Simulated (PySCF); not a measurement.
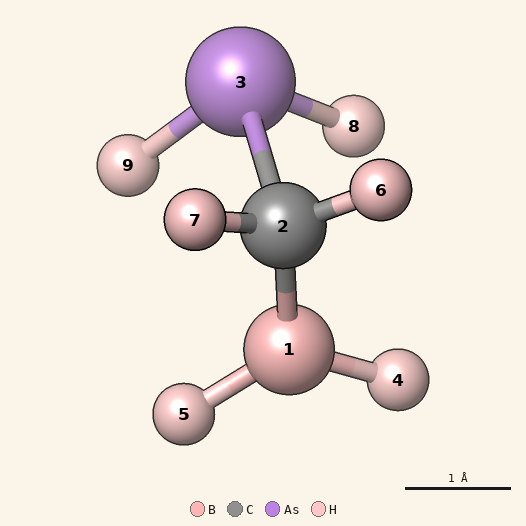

Orthographic view. Depth is shown by fading: the farther an atom, the more it takes the colour of the background. The geometry was computed by an optimisation with PBE0-D3(BJ)/def2-SVP. No frequency run is at hand to confirm it as a minimum.

Give the geometry as a Z-matrix, atoms in numerical order, with these reference atoms: 2 to 1; 3 to 2, 1; 4 to 1, 2, 3; 5 to 1, 4, 2; 6 to 2, 1, 4; 7 to 2, 6, 1; 8 to 3, 2, 7; 9 to 3, 8, 4.

```
B  
C    1   1.537
As   2   2.007   1    95.0
H    1   1.211   2   120.3   3    88.4
H    1   1.211   4   119.4   2   177.1
H    2   1.098   1   118.5   4   -21.8
H    2   1.098   6   111.1   1   142.4
H    3   1.527   2    97.0   7  -169.0
H    3   1.527   8    92.2   4   -77.3
```

Run time: the PBE0-D3(BJ)/def2-SVP geometry optimisation behind this (9 atoms in its input) took 13 s (wall time) on one thread (processor not recorded).
